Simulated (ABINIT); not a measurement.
## Hubbard response calculation of KNi (part 1 of 3)

- system: KNi (2 atoms in the cell)
- method: Kohn-Sham DFT of a periodic cell, LDA, DFT+U, JTH PAW LDA v2.0, spin-polarised (ABINIT 10.8.3)

The structure was made by swapping elements on the sites of another compound; it need not be a known phase.

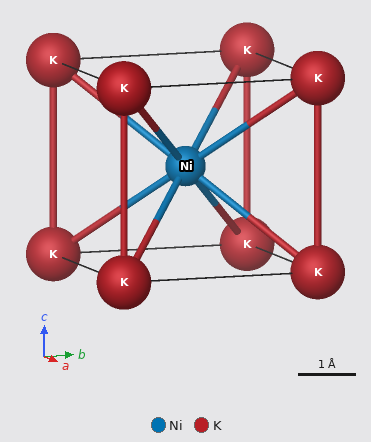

**Figure 1.** The input geometry (ball-and-stick view of the cell of the calculation, seen slightly off an axis). An atom can appear more than once, as a periodic image.

Input
```
ndtset 2

pp_dirpath "./"
pseudos "Ni.LDA_PW-JTH.xml, K.LDA_PW-JTH.xml"

structure "poscar:POSCAR"
natom 2

ecut 41.0
pawecutdg 63.0

kptopt 2
ngkpt 4 4 4
nshiftk 1
shiftk 0.0 0.0 0.0

ixc 7

nband 18
occopt 7
tsmear 0.136 eV

nsppol 2
spinat
     0.0000000000     0.0000000000     1.0000000000
     0.0000000000     0.0000000000     0.0000000000
nsym 1

usepawu 1
lpawu 2 -1
upawu 0.0 0.0 eV
jpawu 0.0 0.0 eV
dmatpuopt 3

nstep 120
tolvrs 1.0e-9

prteig 0
prtebands 0
prtden 0
prtwf 0

irdwfk 1
macro_uj 4
pawujat 1
pawujv1 -0.1 eV
pawujv2 0.1 eV
```

File POSCAR
```
KNi
1.0
    3.6604778900      0.0000000000      0.0000000000
    0.0000000000      3.6604778900      0.0000000000
    0.0000000000      0.0000000000      3.4788877700
Ni K
1 1
Direct
    0.5000000000      0.5000000000      0.5000000000  Ni
    0.0000000000      0.0000000000      0.0000000000  K
```

File gs.abi
```
pp_dirpath "./"
pseudos "Ni.LDA_PW-JTH.xml, K.LDA_PW-JTH.xml"

structure "poscar:POSCAR"
natom 2

ecut 41.0
pawecutdg 63.0

kptopt 2
ngkpt 4 4 4
nshiftk 1
shiftk 0.0 0.0 0.0

ixc 7

nband 18
occopt 7
tsmear 0.136 eV

nsppol 2
spinat
     0.0000000000     0.0000000000     1.0000000000
     0.0000000000     0.0000000000     0.0000000000
nsym 1

usepawu 1
lpawu 2 -1
upawu 0.0 0.0 eV
jpawu 0.0 0.0 eV
dmatpuopt 3

nstep 120
tolvrs 1.0e-9

prteig 0
prtebands 0
prtden 0
```

Run on 1 thread of Arm Neoverse V2, 112 GiB of memory available, shared host.

Command:
```bash
abinit gs.abi > log 2>&1
ln -s gso_WFK runi_DS1_WFK
ln -s gso_WFK runi_DS2_WFK
abinit run.abi > log 2>&1
lruj runo_DS1_LRUJ.nc runo_DS2_LRUJ.nc > lruj.log 2>&1
```

Log
```
.Version 10.8.3 of ABINIT
 DATASET    1 : space group P1 (#  1); Bravais aP (primitive triclinic)
================================================================================
 Values of the parameters that define the memory need for DATASET  1.
     intxc =       0    ionmov =       0      iscf =      17    lmnmax =      18
     lnmax =       6     mgfft =      40  mpssoang =       3    mqgrid =    3001
     natom =       2  nloc_mem =       2    nspden =       2   nspinor =       1
    nsppol =       2      nsym =       1    n1xccc =       1    ntypat =       2
    occopt =       7   xclevel =       1
       mpw =        3976          nfft =       64000          nkpt =          36
 PAW method is used; the additional fine FFT grid is defined by:
   mgfftf=        50    nfftf =    120000
================================================================================
================================================================================

 DATASET    2 : space group P1 (#  1); Bravais aP (primitive triclinic)
================================================================================
 Values of the parameters that define the memory need for DATASET  2.
     intxc =       0    ionmov =       0      iscf =      17    lmnmax =      18
     lnmax =       6     mgfft =      40  mpssoang =       3    mqgrid =    3001
     natom =       2  nloc_mem =       2    nspden =       2   nspinor =       1
    nsppol =       2      nsym =       1    n1xccc =       1    ntypat =       2
    occopt =       7   xclevel =       1
       mpw =        3976          nfft =       64000          nkpt =          36
 PAW method is used; the additional fine FFT grid is defined by:
   mgfftf=        50    nfftf =    120000
================================================================================
================================================================================

--------------------------------------------------------------------------------
------------- Echo of variables that govern the present computation ------------
--------------------------------------------------------------------------------
 -outvars: echo values of preprocessed input variables --------
            acell      1.0000000000E+00  1.0000000000E+00  1.0000000000E+00 Bohr
              amu      5.86900000E+01  3.90983000E+01
         atvshift1      -0.00367   -0.00367   -0.00367   -0.00367   -0.00367
                         0.00367    0.00367    0.00367    0.00367    0.00367
                         0.00000    0.00000    0.00000    0.00000    0.00000
                         0.00000    0.00000    0.00000    0.00000    0.00000
         atvshift2       0.00367    0.00367    0.00367    0.00367    0.00367
                        -0.00367   -0.00367   -0.00367   -0.00367   -0.00367
                         0.00000    0.00000    0.00000    0.00000    0.00000
                         0.00000    0.00000    0.00000    0.00000    0.00000
           diemix      4.50000000E-01
        dmatpuopt           3
             ecut      4.10000000E+01 Hartree
           irdwfk           1
              ixc           7
           jdtset        1    2
           kptopt           2
         kptrlatt        4    0    0      0    4    0      0    0    4
          kptrlen      2.62965804E+01
            lpawu           2      -1
         macro_uj        4
            natom           2
            nband          18
        natvshift        5
           ndtset           2
            ngfft          40      40      40
          ngfftdg          50      50      48
             nkpt          36
           nspden           2
           nsppol           2
            nstep         120
             nsym           1
           ntypat           2
           occopt           7
        pawecutdg      6.30000000E+01 Hartree
           pawujv1    -3.6749322176E-03 Hartree
           pawujv2     3.6749322176E-03 Hartree
           prtden           0
        prtebands           0
           prteig           0
            prtwf           0
            rprim      6.9173007020E+00  0.0000000000E+00  0.0000000000E+00
                       0.0000000000E+00  6.9173007020E+00  0.0000000000E+00
                       0.0000000000E+00  0.0000000000E+00  6.5741451081E+00
          spgroup           1
           spinat      0.0000000000E+00  0.0000000000E+00  1.0000000000E+00
                       0.0000000000E+00  0.0000000000E+00  0.0000000000E+00
           tolvrs      1.00000000E-09
           tsmear      4.99790782E-03 Hartree
            typat      1  2
          usepawu           1
           useylm           1
           xangst      1.8302389450E+00  1.8302389450E+00  1.7394438850E+00
                       0.0000000000E+00  0.0000000000E+00  0.0000000000E+00
            xcart      3.4586503510E+00  3.4586503510E+00  3.2870725540E+00
                       0.0000000000E+00  0.0000000000E+00  0.0000000000E+00
             xred      5.0000000000E-01  5.0000000000E-01  5.0000000000E-01
                       0.0000000000E+00  0.0000000000E+00  0.0000000000E+00
            znucl       28.00000   19.00000

================================================================================

 chkinp: Checking input parameters for consistency, jdtset=   1.

 chkinp: Checking input parameters for consistency, jdtset=   2.

================================================================================
== DATASET  1 ==================================================================

--- !DatasetInfo
iteration_state: {dtset: 1, }
dimensions: {natom: 2, nkpt: 36, mband: 18, nsppol: 2, nspinor: 1, nspden: 2, mpw: 3976, }
cutoff_energies: {ecut:  41.0, pawecutdg:  63.0, }
electrons: {nelect:   2.70000000E+01, charge:   0.00000000E+00, occopt:   7.00000000E+00, tsmear:   4.99790782E-03, }
meta: {optdriver: 0, ionmov: 0, optcell: 0, iscf: 17, paral_kgb: 0, }
...

 Exchange-correlation functional for the present dataset will be:
  LDA: Perdew-Wang 92 LSD fit to Ceperley-Alder data - ixc=7
  J.P.Perdew and Y.Wang, PRB 45, 13244 (1992)

 Real(R)+Recip(G) space primitive vectors, cartesian coordinates (Bohr,Bohr^-1):
 R(1)=  6.9173007  0.0000000  0.0000000  G(1)=  0.1445651  0.0000000  0.0000000
 R(2)=  0.0000000  6.9173007  0.0000000  G(2)=  0.0000000  0.1445651  0.0000000
 R(3)=  0.0000000  0.0000000  6.5741451  G(3)=  0.0000000  0.0000000  0.1521110
 Unit cell volume ucvol=  3.1456659E+02 bohr^3
 Angles (23,13,12)=  9.00000000E+01  9.00000000E+01  9.00000000E+01 degrees

 Coarse grid specifications (used for wave-functions):

 getcut: wavevector=  0.0000  0.0000  0.0000  ngfft=  40  40  40
         ecut(hartree)=     41.000   => boxcut(ratio)=   2.00616

 Fine grid specifications (used for densities):

 getcut: wavevector=  0.0000  0.0000  0.0000  ngfft=  50  50  48
         ecut(hartree)=     63.000   => boxcut(ratio)=   2.02301

--- Pseudopotential description ------------------------------------------------
- pspini: atom type   1  psp file is ./Ni.LDA_PW-JTH.xml
 Pseudopotential format is: paw10
 basis_size (lnmax)=  6 (lmn_size= 18), orbitals=   0   0   1   1   2   2
 Spheres core radius: rc_sph= 1.81432190
 Shapefunction is SIN type: shapef(r)=[sin(pi*r/rshp)/(pi*r/rshp)]**2
 Radius for shape functions =  1.60094920
 Compensation charge density is not taken into account in XC energy/potential

- pspini: atom type   2  psp file is ./K.LDA_PW-JTH.xml
 Pseudopotential format is: paw10
 basis_size (lnmax)=  5 (lmn_size= 13), orbitals=   0   0   1   1   2
 Spheres core radius: rc_sph= 2.10865939
 Shapefunction is SIN type: shapef(r)=[sin(pi*r/rshp)/(pi*r/rshp)]**2
 Radius for shape functions =  2.00653367
 Compensation charge density is not taken into account in XC energy/potential

   9.30952739E+02                                ecore*ucvol(ha*bohr**3)
--------------------------------------------------------------------------------

-inwffil : will read wavefunctions from disk file runi_DS1_WFK

 ******************************************
 DFT+U Method used: FLL
 ******************************************

================================================================================

--- !BeginCycle
iteration_state: {dtset: 1, }
solver: {iscf: 17, nstep: 120, nline: 4, wfoptalg: 10, }
tolerances: {tolvrs: 1.00E-09, }
...

     iter   Etot(hartree)      deltaE(h)  residm     nres2   difmagsph maxmagsph
 ETOT  1  -199.47356090090    -1.995E+02 2.810E-05 1.243E-01 5.175E-01 5.175E-01
 ETOT  2  -199.47384972233    -2.888E-04 1.431E-05 6.219E-01 4.261E-02 4.749E-01
 ETOT  3  -199.47419951704    -3.498E-04 9.427E-05 9.142E-01 1.271E-01 6.019E-01
 ETOT  4  -199.47376294088     4.366E-04 5.197E-05 1.270E-01 9.911E-03 5.920E-01
 ETOT  5  -199.47379192624    -2.899E-05 4.971E-05 4.853E-03 3.257E-02 6.246E-01
 ETOT  6  -199.47381882598    -2.690E-05 4.787E-05 3.310E-03 5.593E-03 6.302E-01
 ETOT  7  -199.47383455013    -1.572E-05 4.313E-05 6.394E-04 5.699E-03 6.359E-01
 ETOT  8  -199.47383584379    -1.294E-06 2.479E-05 2.697E-04 9.050E-05 6.358E-01
 ETOT  9  -199.47383657161    -7.278E-07 4.718E-05 1.981E-05 4.521E-03 6.403E-01
 ETOT 10  -199.47383666248    -9.087E-08 1.895E-05 3.982E-06 1.282E-03 6.390E-01
 ETOT 11  -199.47383668218    -1.969E-08 3.937E-05 1.847E-06 1.758E-04 6.388E-01
 ETOT 12  -199.47383668801    -5.831E-09 1.714E-05 1.256E-07 1.919E-04 6.390E-01
 ETOT 13  -199.47383668894    -9.283E-10 3.287E-05 3.852E-08 3.431E-05 6.390E-01
 ETOT 14  -199.47383668900    -6.554E-11 1.563E-05 9.110E-09 1.292E-05 6.390E-01
 ETOT 15  -199.47383668915    -1.450E-10 2.769E-05 5.815E-09 1.710E-06 6.390E-01
 ETOT 16  -199.47383668915    -1.165E-12 1.380E-05 1.994E-09 1.280E-06 6.390E-01
 ETOT 17  -199.47383668915    -5.798E-12 2.324E-05 6.661E-10 5.629E-08 6.390E-01

 At SCF step   17       nres2   =  6.66E-10 < tolvrs=  1.00E-09 =>converged.

 Cartesian components of stress tensor (hartree/bohr^3)
  sigma(1 1)= -1.82390124E-05  sigma(3 2)=  7.91760067E-13
  sigma(2 2)= -1.82390198E-05  sigma(3 1)=  3.29875930E-13
  sigma(3 3)=  7.62458064E-05  sigma(2 1)= -3.70055794E-12

--- !ResultsGS
iteration_state: {dtset: 1, }
comment   : Summary of ground state results
lattice_vectors:
- [  6.9173007,   0.0000000,   0.0000000, ]
- [  0.0000000,   6.9173007,   0.0000000, ]
- [  0.0000000,   0.0000000,   6.5741451, ]
lattice_lengths: [   6.91730,    6.91730,    6.57415, ]
lattice_angles: [ 90.000,  90.000,  90.000, ] # degrees, (23, 13, 12)
lattice_volume:   3.1456659E+02
convergence: {deltae: -5.798E-12, res2:  6.661E-10, residm:  2.324E-05, diffor: null, }
etotal    :  -1.99473837E+02
entropy   :   0.00000000E+00
fermie    :   1.59798103E-01
cartesian_stress_tensor: # hartree/bohr^3
- [ -1.82390124E-05,  -3.70055794E-12,   3.29875930E-13, ]
- [ -3.70055794E-12,  -1.82390198E-05,   7.91760067E-13, ]
- [  3.29875930E-13,   7.91760067E-13,   7.62458064E-05, ]
pressure_GPa:  -3.9000E-01
xred      :
- [  5.0000E-01,   5.0000E-01,   5.0000E-01, Ni]
- [  0.0000E+00,   0.0000E+00,   0.0000E+00,  K]
cartesian_forces: # hartree/bohr
- [ -1.28961642E-09,   6.85756426E-10,   8.75444432E-10, ]
- [  1.28961642E-09,  -6.85756426E-10,  -8.75444432E-10, ]
force_length_stats: {min:   1.70287267E-09, max:   1.70287267E-09, mean:   1.70287267E-09, }
...

 Integrated electronic and magnetization densities in atomic spheres:
 ------------------------------------------------------------------------------------------------------------
 Radius=ratsph(iatom), smearing ratsm=  0.0000. Diff(up-dn)=approximate z local magnetic moment.
    Atom    Radius    up_density   dn_density  Total(up+dn)  Diff(up-dn)
    1 Ni   1.81432     8.256801     7.617787     15.874588     0.639014
    2  K   2.10866     3.581733     3.590487      7.172220    -0.008754
 ------------------------------------------------------------------------------------------------------------
  Sum:                11.838534    11.208274     23.046808     0.630260
 Total magnetization (from the atomic spheres):                0.630260
 Total magnetization (exact up - dn):                          0.590282

 ---------- DFT+U DATA ---------------------------------------------------

 ====== For Atom     1, occupations for correlated orbitals. lpawu =   2

 Atom   1. Occ. for lpawu and for spin  1 =   4.15829
 Atom   1. Occ. for lpawu and for spin  2 =   3.52140
 => On atom   1,  local Mag. for lpawu is       -0.636887

 == Occupation matrix for correlated orbitals:

 Occupation matrix for spin  1
     0.84227    0.00000    0.00000    0.00000    0.00000
     0.00000    0.84390    0.00000    0.00000    0.00000
     0.00000    0.00000    0.79959    0.00000    0.00000
     0.00000    0.00000    0.00000    0.84390    0.00000
     0.00000    0.00000    0.00000    0.00000    0.82863

 Occupation matrix for spin  2
     0.80866    0.00000    0.00000    0.00000    0.00000
     0.00000    0.79447    0.00000   -0.00000    0.00000
     0.00000    0.00000    0.57326    0.00000    0.00000
     0.00000   -0.00000    0.00000    0.79447    0.00000
     0.00000    0.00000    0.00000    0.00000    0.55055

 ---------- calculate U, (J) start ----------

 All pawujat  ok and equal to   1
 macro_uj=4 and nspden=2, Hunds J determination -- L. MacEnulty August 2021

*********************************************************************
************************  Linear Response J  ************************

 Info printed for perturbed atom:    1

  Perturbations         Magnetizations
 --------------- -----------------------------
    beta  [eV]     Unscreened      Screened
 --------------- -----------------------------
   0.0000000000   0.3872621108   0.3872621108
  -0.1000000000   0.4456787766   0.6368890192

                    Scalar response functions:
                    Chi0 [eV^-1]:     -1.29815
                    Chi [eV^-1]:      -2.49627

 The scalar J from the two-point regression scheme is   0.36973 eV.
*********************************************************************
*********************************************************************
Note: For more reliable linear regressions of the response
matrices, it is advised that you have more than two points.
See the LRUJ protocol for more information.

 URES      ii    nat       r_max    U(J)[eV]   U_ASA[eV]   U_inf[eV]
 URES       1      1     0.00000     0.09243     0.07433     0.07191
 URES       2      8    11.78630     0.32408     0.26063     0.25213
 URES       3     27    11.78630     0.35605     0.28634     0.27700
 URES       4     64    23.57270     0.36395     0.29269     0.28315
 URES       5    125    23.57270     0.36677     0.29496     0.28534
 URES       6    216    35.35900     0.36802     0.29596     0.28631

 ---------- calculate U, (J) end --------------

================================================================================

 ----iterations are completed or convergence reached----

 Mean square residual over all n,k,spin=   19.899E-09; max=  23.241E-06
 reduced coordinates (array xred) for    2 atoms
       0.500000000000      0.500000000000      0.500000000000
       0.000000000000      0.000000000000      0.000000000000
 rms dE/dt=  7.1651E-09; max dE/dt=  1.2344E-08; dE/dt below (all hartree)
    1       0.000000012344     -0.000000004653     -0.000000008417
    2      -0.000000005497      0.000000004834      0.000000003094

 cartesian coordinates (angstrom) at end:
    1      1.83023894500000     1.83023894500000     1.73944388500000
    2      0.00000000000000     0.00000000000000     0.00000000000000

 cartesian forces (hartree/bohr) at end:
    1     -0.00000000128962     0.00000000068576     0.00000000087544
    2      0.00000000128962    -0.00000000068576    -0.00000000087544
 frms,max,avg= 9.8315400E-10 1.2896164E-09  -4.949E-10 -1.310E-11  4.048E-10 h/b
```

Cost: the ABINIT run behind this (2 atoms in its input) took 13 min of wall time on one thread of Arm Neoverse V2. The machine was shared with other jobs.
